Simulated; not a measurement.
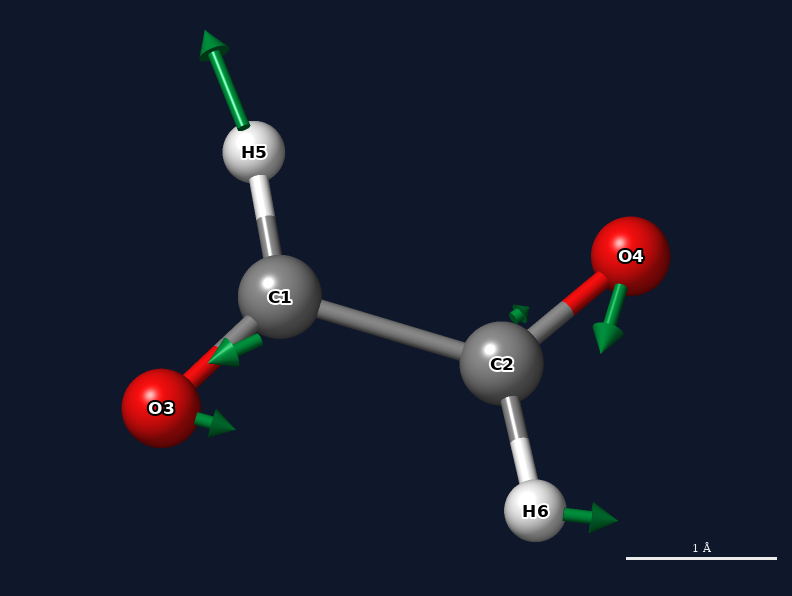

Arrows show the forces on the atoms, 1 Å of arrow for 1 eV/Å; forces under a tenth of the largest aren't drawn. State: charge +1, doublet. Level of theory: UHF/def2-SVP.

Q: On which atom is the force largest, and how large is it?

A: On H5: 0.76 eV/Å.

Q: Which bond do the forces act along most?

A: C1–H5, now 1.074 Å: the forces push its atoms apart, so a first step downhill lengthens it.

List the force components in the frame of the picture (x right, y up, z towards the viewer), in eV/Å.

| atom | Fx | Fy | Fz |
| --- | --- | --- | --- |
| C1 | −0.35 | −0.16 | 0.11 |
| C2 | 0.11 | 0.08 | −0.05 |
| O3 | 0.27 | −0.08 | 0.01 |
| O4 | −0.14 | −0.45 | 0.23 |
| H5 | −0.26 | 0.65 | −0.28 |
| H6 | 0.37 | −0.05 | −0.02 |
